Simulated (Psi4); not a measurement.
# One shape, several levels: triplet C2H4AlCl

Wanted: a comparison of 4 runs (UHF/STO-3G, UHF/3-21G, U-wB97X-V/def2-SVP, UMP3/def2-SVP) of triplet C2H4AlCl. 

Program for the calculation: Psi4 1.11.

### Step 1. The system as given

C2H4AlCl has 8 atoms, charge 0, and is taken as a triplet. SMILES of the parent species: `C=[CH][AlH][Cl]`. Geometry: relaxed at PBE0-D4/def2-TZVP. That shape belongs to the parent species and isn't relaxed for this state.

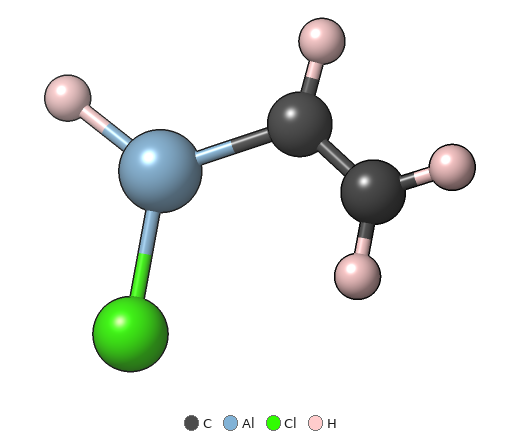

The structure, seen from a chosen angle (carbon dark grey, aluminium light blue, chlorine green, hydrogen pink).

### Step 2. Energy and gradient at UHF/STO-3G (run 1)

calc.in

```
memory 2200 mb

molecule geom {
  0 3
  C
  C 1 R2
  Al 2 R3 1 A3
  Cl 3 R4 2 A4 1 D4
  H 1 R5 2 A5 3 D5
  H 1 R6 5 A6 2 D6
  H 2 R7 1 A7 5 D7
  H 3 R8 2 A8 7 D8

  R2 = 1.335391
  R3 = 1.929179
  A3 = 121.50092
  R4 = 2.103972
  A4 = 116.62629
  D4 = -0.21914
  R5 = 1.087544
  A5 = 121.76356
  D5 = 0.05819
  R6 = 1.088312
  A6 = 115.64023
  D6 = -179.99258
  R7 = 1.09028
  A7 = 117.06255
  D7 = -179.99359
  R8 = 1.576397
  A8 = 125.72749
  D8 = -0.18719
  units angstrom
  symmetry c1
}

set basis STO-3G
set reference uhf
set puream true
set e_convergence 1e-09
set d_convergence 1e-08
set scf_type pk
set maxiter 100

result, w = gradient('scf', return_wfn=True)
```

Run with:

```console
$ psi4 -n 1 calc.in calc.out
```

calc.out:

```text
[...]
  Running in c1 symmetry.
[...]
  Nuclear repulsion =  172.957677669558706
[...]
  Multiplicity = 3
[...]
  Nalpha       = 24
  Nbeta        = 22
[...]
    Number of basis functions: 32
[...]
   @UHF iter   1:  -770.44293048231918   -2.65677e+00   8.45185e-03 DIIS/ADIIS
[...]
   @UHF iter  22:  -770.53474160671033    2.27374e-13   3.53560e-09 DIIS
[...]
   @S^2 Observed:                2.020939534E+00
[...]
  @UHF Final Energy:  -770.53474160671033
   => Energetics <=
    Nuclear Repulsion Energy =            172.9576776695587057
    One-Electron Energy =               -1413.3244810623800731
    Two-Electron Energy =                 469.8320617861110122
    Total Energy =                       -770.5347416067103268
  UHF NO Occupations:
  HONO-2 :   22  A 1.9931533
  HONO-1 :   23  A 1.0000000
[...]
  -Total Gradient:
     Atom            X                  Y                   Z
    ------   -----------------  -----------------  -----------------
       1        0.000050399334     0.049128676567     0.120068853858
       2       -0.000038649298    -0.031572726985    -0.095646504722
       3       -0.000112829487    -0.006862548067    -0.022689569842
       4       -0.000056784374    -0.014606355898    -0.004016576220
       5       -0.000015637602    -0.010376390461     0.001887892751
       6        0.000032819315     0.001979976513    -0.014507780731
       7       -0.000039164313     0.024936101807    -0.031130627219
       8        0.000179846425    -0.012626733461     0.046034312126
[...]
```

It took 4.8 s on 1 thread of AMD EPYC 7R43 (Zen 3), shared host; peak memory 0.17 GiB.

### Step 3. Energy and forces at UHF/3-21G (run 2)

run.py

```python
import numpy as np
from ase.calculators.psi4 import Psi4
from ase import Atoms

a = Atoms(['C', 'C', 'Al', 'Cl', 'H', 'H', 'H', 'H'], positions=[
    [-0.360500, 1.303800, -0.310600],
    [0.455600, 0.478900, 0.350300],
    [0.279600, -1.437300, 0.212700],
    [-1.264200, -2.156100, -1.022900],
    [-1.156200, 0.930300, -0.951000],
    [-0.276800, 2.387000, -0.246600],
    [1.226800, 0.936000, 0.970800],
    [1.187800, -2.499800, 0.941600],
])
calc = Psi4(atoms=a, method='hf', basis='3-21G', memory='2200MB', num_threads=1, charge=0, multiplicity=3, label='c2h4alcl', reference='uhf')
calc.psi4.set_options({'puream': True, 'e_convergence': 1e-09, 'd_convergence': 1e-08, 'scf_type': 'pk', 'maxiter': 100})
a.calc = calc

forces = a.get_forces()
print(f'energy: {a.get_potential_energy():.6f} eV')
print('forces / eV A^-1')
print(np.round(forces, 5))
```

Run with:

```console
$ python run.py
```

c2h4alcl.dat:

```text
[...]
  Running in c1 symmetry.
[...]
  Nuclear repulsion =  172.957670444223368
[...]
  Multiplicity = 3
[...]
  Nalpha       = 24
  Nbeta        = 22
[...]
    Number of basis functions: 52
[...]
   @UHF iter   1:  -775.27085595400706   -6.48932e-01   6.14260e-03 DIIS/ADIIS
[...]
   @UHF iter  24:  -775.37092458020061   -2.27374e-12   9.84405e-09 DIIS
[...]
   @S^2 Observed:                2.067773863E+00
[...]
  @UHF Final Energy:  -775.37092458020061
   => Energetics <=
    Nuclear Repulsion Energy =            172.9576704442233677
    One-Electron Energy =               -1415.5379037370034894
    Two-Electron Energy =                 467.2093087125795137
    Total Energy =                       -775.3709245802006080
  UHF NO Occupations:
  HONO-2 :   22  A 1.9683172
  HONO-1 :   23  A 1.0000000
[...]
  -Total Gradient:
     Atom            X                  Y                   Z
    ------   -----------------  -----------------  -----------------
       1        0.047798255522     0.001602605827     0.038497411622
       2       -0.024463515175    -0.069438995469    -0.019481112860
       3       -0.025529387303     0.032934953927    -0.020597414806
       4        0.026950237918     0.006695180156     0.021613699493
       5       -0.004627927916    -0.009044692317    -0.003674756277
       6       -0.006261160162     0.008879482026    -0.005132228908
       7       -0.009599009363     0.035701016679    -0.007787476651
       8       -0.004267493526    -0.007329550829    -0.003438121608
[...]
```

The script printed:

```text
energy: -21098.917541 eV
forces / eV A^-1
[[-2.45789 -0.08241 -1.97962]
 [ 1.25796  3.5707   1.00176]
 [ 1.31277 -1.69358  1.05916]
 [-1.38584 -0.34428 -1.11142]
 [ 0.23798  0.4651   0.18896]
 [ 0.32196 -0.4566   0.26391]
 [ 0.4936  -1.83582  0.40045]
 [ 0.21944  0.3769   0.1768 ]]
```

Wall time 5.4 s (1 thread of AMD EPYC 7R43 (Zen 3), shared host); peak memory 0.2 GiB.

### Step 4. A single-point energy at U-wB97X-V/def2-SVP (run 3)

input.json

```json
{
 "schema_name": "qcschema_input",
 "schema_version": 1,
 "molecule": {
  "schema_name": "qcschema_molecule",
  "schema_version": 2,
  "symbols": ["C", "C", "Al", "Cl", "H", "H", "H", "H"],
  "geometry": [-0.68124627, 2.46382492, -0.58694893, 0.86095922, 0.90498984, 0.66197106, 0.52836742, -2.71610336, 0.40194475, -2.38899177, -4.0744385, -1.93300085, -2.18490135, 1.75801221, -1.79712954, -0.52307619, 4.51077626, -0.46600646, 2.31831601, 1.76878365, 1.83454612, 2.24461669, -4.72393737, 1.77936612],
  "molecular_charge": 0,
  "molecular_multiplicity": 3,
  "fix_symmetry": "c1"
 },
 "driver": "energy",
 "model": {
  "method": "wb97x-v",
  "basis": "def2-SVP"
 },
 "keywords": {
  "reference": "uks",
  "puream": true,
  "e_convergence": 1e-09,
  "d_convergence": 1e-08,
  "scf_type": "pk",
  "dft_radial_points": 99,
  "dft_spherical_points": 590,
  "maxiter": 100
 }
}
```

Run with:

```console
$ psi4 --qcschema input.json -n 1 --memory 2200MB
```

stdout:

```text
[...]
  Running in c1 symmetry.
[...]
  Nuclear repulsion =  172.957670528189368
[...]
  Multiplicity = 3
[...]
  Nalpha       = 24
  Nbeta        = 22
[...]
    Number of basis functions: 84
[...]
   @UKS iter   1:  -780.37144468371696   -3.47570e-01   7.72318e-03 ADIIS/DIIS
[...]
   @UKS iter  17:  -780.72313686433745   -1.47793e-12   3.85166e-09 DIIS
[...]
   @S^2 Observed:                2.004213528E+00
[...]
  @UKS Final Energy:  -780.72313686433745
   => Energetics <=
    Nuclear Repulsion Energy =            172.9576705281893680
    One-Electron Energy =               -1420.9693765431127304
    Two-Electron Energy =                 510.7427711927826977
    DFT Exchange-Correlation Energy =     -43.6426475537111003
    Empirical Dispersion Energy =           0.0000000000000000
    VV10 Nonlocal Energy =                  0.1884455115143653
    Total Energy =                       -780.7231368643374481
[...]
 Multipole Moments:
 ------------------------------------------------------------------------------------
     Multipole            Electronic (a.u.)      Nuclear  (a.u.)        Total (a.u.)
 ------------------------------------------------------------------------------------
 L = 1.  Multiply by 2.5417464519 to convert [e a0] to [Debye]
 Dipole X            :         -2.1749720            2.5500808            0.3751088
 Dipole Y            :         -6.0055402            6.8795713            0.8740311
 Dipole Z            :         -1.7217854            2.0203277            0.2985423
 Magnitude           :                                                    0.9968774
[...]
```

The result, in JSON:

```text
{
 "driver": "energy",
 "model": {
  "method": "wb97x-v",
  "basis": "def2-SVP"
 },
 "success": true,
 "return_result": -780.7231368643374,
 "properties": {
  "calcinfo_nbasis": 84,
  "calcinfo_nmo": 84,
  "calcinfo_nalpha": 24,
  "calcinfo_nbeta": 22,
  "calcinfo_natom": 8,
  "nuclear_repulsion_energy": 172.95767052818937,
  "return_energy": -780.7231368643374,
  "scf_one_electron_energy": -1420.9693765431127,
  "scf_two_electron_energy": 510.7427711927827,
  "scf_vv10_energy": 0.1884455115143653,
  "scf_xc_energy": -43.6426475537111,
  "scf_dipole_moment": [0.3751087774717856, 0.8740310854865205, 0.2985423271612171],
  "scf_total_energy": -780.7231368643374,
  "scf_iterations": 17
 }
}
```

Wall time 4.3 min (1 thread of AMD EPYC 7R43 (Zen 3), shared host); peak memory 1.2 GiB.

### Step 5. The energy at UMP3/def2-SVP (run 4)

job.json

```json
{
  "schema_name": "qcschema_input",
  "schema_version": 1,
  "molecule": {
    "schema_name": "qcschema_molecule",
    "schema_version": 2,
    "symbols": ["C", "C", "Al", "Cl", "H", "H", "H", "H"],
    "geometry": [-0.68124627, 2.46382492, -0.58694893, 0.86095922, 0.90498984, 0.66197106, 0.52836742, -2.71610336, 0.40194475, -2.38899177, -4.0744385, -1.93300085, -2.18490135, 1.75801221, -1.79712954, -0.52307619, 4.51077626, -0.46600646, 2.31831601, 1.76878365, 1.83454612, 2.24461669, -4.72393737, 1.77936612],
    "molecular_charge": 0,
    "molecular_multiplicity": 3,
    "fix_symmetry": "c1"
  },
  "driver": "energy",
  "model": {
    "method": "mp3",
    "basis": "def2-SVP"
  },
  "keywords": {
    "reference": "uhf",
    "puream": true,
    "e_convergence": 1e-09,
    "d_convergence": 1e-08,
    "scf_type": "pk",
    "num_frozen_docc": 12,
    "maxiter": 100,
    "mp_type": "conv"
  }
}
```

Run with:

```console
$ psi4 --qcschema job.json -n 1 --memory 2200MB
```

stdout:

```text
[...]
  Running in c1 symmetry.
[...]
  Nuclear repulsion =  172.957670528189368
[...]
  Multiplicity = 3
[...]
  Nalpha       = 24
  Nbeta        = 22
[...]
    Number of basis functions: 84
[...]
   @UHF iter   1:  -778.88516943738341   -5.64088e-01   5.23378e-03 ADIIS/DIIS
[...]
   @UHF iter  22:  -779.06630441181551   -1.22782e-11   9.71926e-09 DIIS
[...]
   @S^2 Observed:                2.047566517E+00
[...]
  @UHF Final Energy:  -779.06630441181551
   => Energetics <=
    Nuclear Repulsion Energy =            172.9576705281893680
    One-Electron Energy =               -1420.0430068864866371
    Two-Electron Energy =                 468.0190319464819027
    Total Energy =                       -779.0663044118155085
  UHF NO Occupations:
  HONO-2 :   22  A 1.9797491
  HONO-1 :   23  A 1.0000000
[...]
 Multipole Moments:
 ------------------------------------------------------------------------------------
     Multipole            Electronic (a.u.)      Nuclear  (a.u.)        Total (a.u.)
 ------------------------------------------------------------------------------------
 L = 1.  Multiply by 2.5417464519 to convert [e a0] to [Debye]
 Dipole X            :         -2.0306849            2.5500808            0.5193959
 Dipole Y            :         -6.2085631            6.8795713            0.6710082
 Dipole Z            :         -1.6059768            2.0203277            0.4143509
 Magnitude           :                                                    0.9443044
[...]
	SCS-MP2 Total Energy (a.u.)        :  -779.49953292186080
	SOS-MP2 Total Energy (a.u.)        :  -779.49699583169979
[...]
	SOS-PI-MP2 Total Energy (a.u.)     :  -779.53012594092172
[...]
	MP2 Total Energy (a.u.)            :  -779.50460710218272
[...]
	SCS-MP3 Total Energy (a.u.)        :  -779.51001924826915
[...]
	MP3 Total Energy (a.u.)            :  -779.54655240781619
[...]
```

The result, in JSON:

```text
{
 "driver": "energy",
 "model": {
  "method": "mp3",
  "basis": "def2-SVP"
 },
 "success": true,
 "return_result": -779.5465524078162,
 "properties": {
  "calcinfo_nbasis": 84,
  "calcinfo_nmo": 84,
  "calcinfo_nalpha": 24,
  "calcinfo_nbeta": 22,
  "calcinfo_natom": 8,
  "nuclear_repulsion_energy": 172.95767052818937,
  "return_energy": -779.5465524078162,
  "scf_one_electron_energy": -1420.0430068864866,
  "scf_two_electron_energy": 468.0190319464819,
  "scf_dipole_moment": [0.5193959203627498, 0.6710082470295298, 0.4143509416985851],
  "scf_total_energy": -779.0663044118155,
  "scf_iterations": 22,
  "mp2_same_spin_correlation_energy": -0.10700159814852846,
  "mp2_opposite_spin_correlation_energy": -0.3313010922187157,
  "mp2_singles_energy": 0.0,
  "mp2_doubles_energy": -0.4383026903672442,
  "mp2_correlation_energy": -0.4383026903672089,
  "mp2_total_energy": -779.5046071021827
 }
}
```

Run time: 22 s. Hardware: 1 thread of AMD EPYC 7R43 (Zen 3), shared host; peak memory 0.47 GiB.

### Step 6. The series

```
run               level      task         integration grid  energy (Eh)  dipole moment (D)  HOMO energy (eV)  LUMO energy (eV)  wall time
  1          UHF/STO-3G  gradient                        –  -770.534742               3.43             -2.90              0.32      4.8 s
  2           UHF/3-21G  gradient                        –  -775.370925               4.35             -5.88             -2.98      5.4 s
  3  U-wB97X-V/def2-SVP    energy  99 radial × 590 angular  -780.723137               2.53             -6.37             -2.94    4.3 min
  4       UMP3/def2-SVP    energy                        –  -779.546552                  –             -6.01             -2.18       22 s
```

### Step 7. Summary of results

| quantity | value |
| --- | --- |
| run 4: total energy | -779.54655 Eh |
| run 4: HOMO energy (Hartree–Fock orbitals) (highest over α and β) | -6.01 eV |
| run 4: LUMO energy (Hartree–Fock orbitals) (lowest over α and β) | -2.18 eV |
| run 4: correlation energy (12 core orbitals frozen) | -480.2 mEh |
| run 4: ⟨S²⟩ of the reference determinant | 2.048 |

In words: Over runs 1, 2, 3 the dipole moment (its size) runs from 2.53 D (U-wB97X-V/def2-SVP) to 4.35 D (UHF/3-21G). The two ends differ in method and basis. In run 1 the basis is minimal, so the values are rough. All runs together took 4.9 min, the longest 4.3 min.
